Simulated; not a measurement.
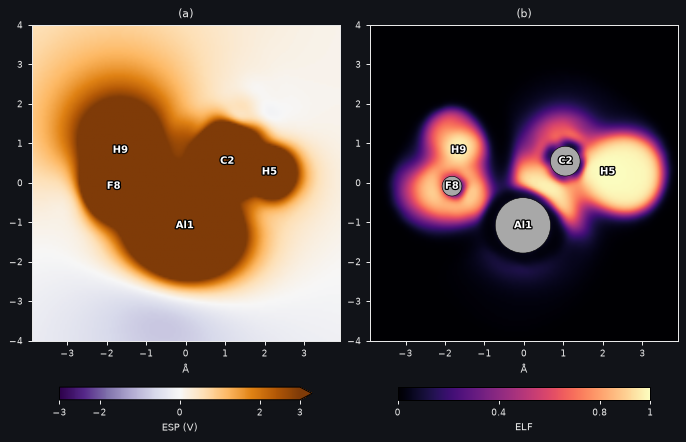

CH$_{4}$AlClF$_{2}$. (a) electrostatic potential; (b) ELF on the plane of atoms Al1, C2 and H5. Grey discs cover the atomic cores in the ELF map.

Theory: RKS B3LYP-D4/def2-SVP.

```tsv
atom	x (Å)	y (Å)	z (Å)
Al	0.0278	-0.0827	0.2964
C	0.0478	0.2193	2.2214
H	-0.8881	-0.0847	2.7228
H	0.8940	-0.2724	2.7310
H	0.1593	1.3004	2.4166
Cl	1.8178	-0.0103	-0.8266
F	-1.3821	0.2109	-0.5525
F	-0.2314	-2.1140	0.4551
H	-0.4078	-2.3263	1.3510
```

### Read the bonding off the picture.

The section cuts through Al, C, H and F sites. C–Al (1.95 Å): the ELF peaks at about 0.95 in the valence shell of C, 0.7 Å from its nucleus, and is about 0.85 at the midpoint. F–H (0.94 Å): the ELF climbs to about 1 towards the hydrogen, as it does in any bond to H (a covalent bond by its length). C–H (1.10 Å): the ELF climbs to about 1 towards the hydrogen: a covalent bond by its length. The ELF also peaks beside F8, away from the bonds: lone-pair regions. Outside the dense part of the molecule the potential is most negative (−0.8 V) near Cl6, which lies off the plane.

The B3LYP-D4/def2-SVP relaxation behind this (9 atoms in its input) took 31 s on 2 threads of Intel Xeon Platinum 8259CL (Skylake/Cascade Lake), with a peak memory of 0.23 GiB. The host was shared with other jobs. The program was a development build.
